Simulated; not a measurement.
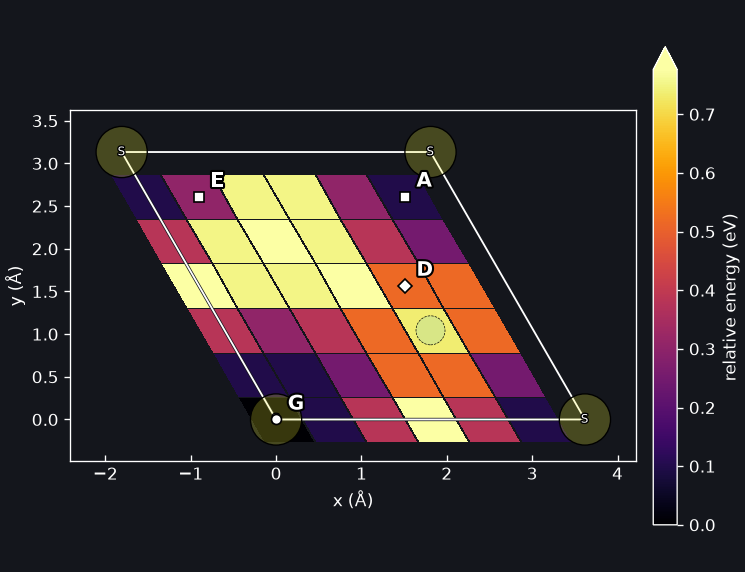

F on a two-dimensional sheet of HfS₂ of the 1T type (3 atoms of substrate and one adsorbate in a 1 × 1 cell). F is moved over the surface cell; relaxed at each place: the height of the adsorbate's atoms; substrate rigid; the origin of the map has the adsorbate above S2. Places are given modulo a cell vector. The map is drawn in real space over the plane of the surface. Grid: 6 × 6 points; 10 points were computed and 26 follow by symmetry. All energies are given in eV relative to the lowest grid point. Energies and slopes of some neighbouring points disagree (a jump in structure or state, or too coarse a mesh). At some places the adsorbate sinks to or below the level of the top layer. The magnetic moment jumps between some neighbouring points. With one adsorbate in each 1 × 1 cell, its nearest image is 3.6 Å away, so neighbouring adsorbates interact. These are results of DFT PBE+D3(BJ), scalar-relativistic, plane waves, PAW, not measurements. Settings: cutoff 420 eV, k-mesh 9×9×1, gaussian smearing 0.05 eV, spin-polarised.

The picture shows one coloured cell a grid point, labelled circles for the atoms of the top layer and small ones for the second layer, the outline of one cell of the plane, one colour for all values above the top of the scale, lettered points.

Rank the lettered points by energy, lowest first.

Answer. G (0.00 eV), A (0.10 eV), E (0.31 eV), D (0.52 eV).

PAW datasets: the set soft_1.

Run time: the run behind this (4 atoms in its input) needed 9.7 min of wall time on one thread of AMD EPYC 9R45 (Zen 5). Command: `dft run input.yaml --threads 1 --pin off --max-ram 3072MiB --backend cpu --events-out ev --progress --plain --runs-dir out`. The host was shared with other jobs. The program was a development build.
